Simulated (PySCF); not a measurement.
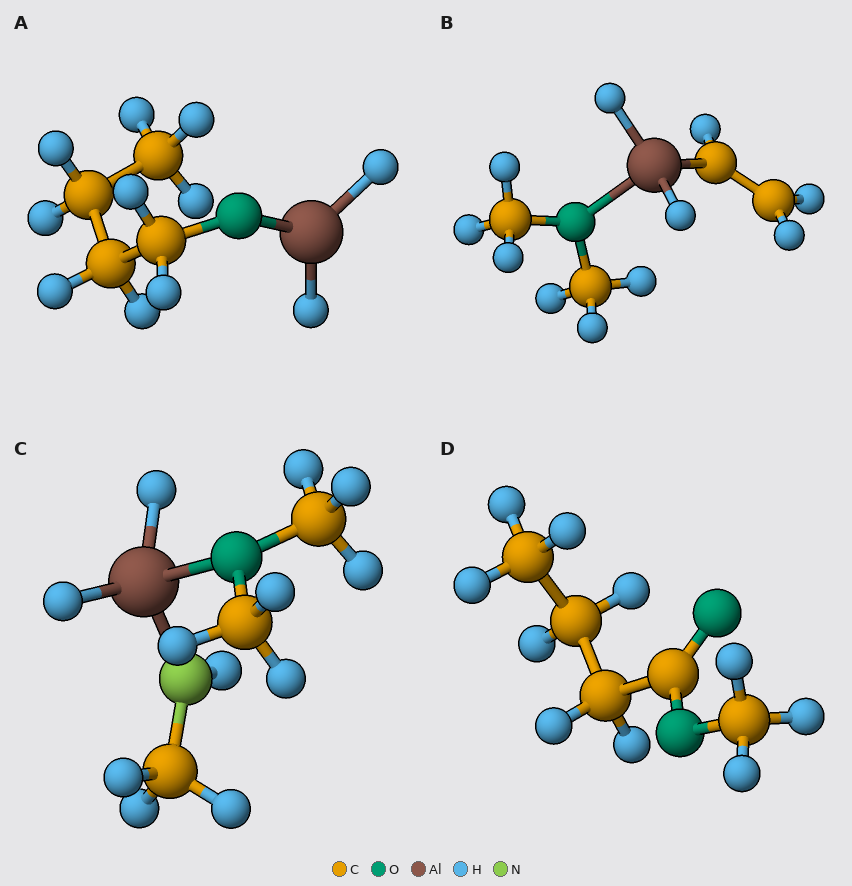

Simulated data, not a measurement (program: PySCF).

### Match each picture to its SMILES.
(1) CCCC(=O)OC
(2) C=[CH][AlH2-][O+](C)C
(3) CCCC[O][AlH2]
(4) C[NH][AlH2-][O+](C)C

A is (3), B is (2), C is (4), D is (1).

Timing: 4 timed runs behind this (inputs of 17 to 18 atoms) took 2 to 4.1 min of wall time each, on one thread (processor not recorded).
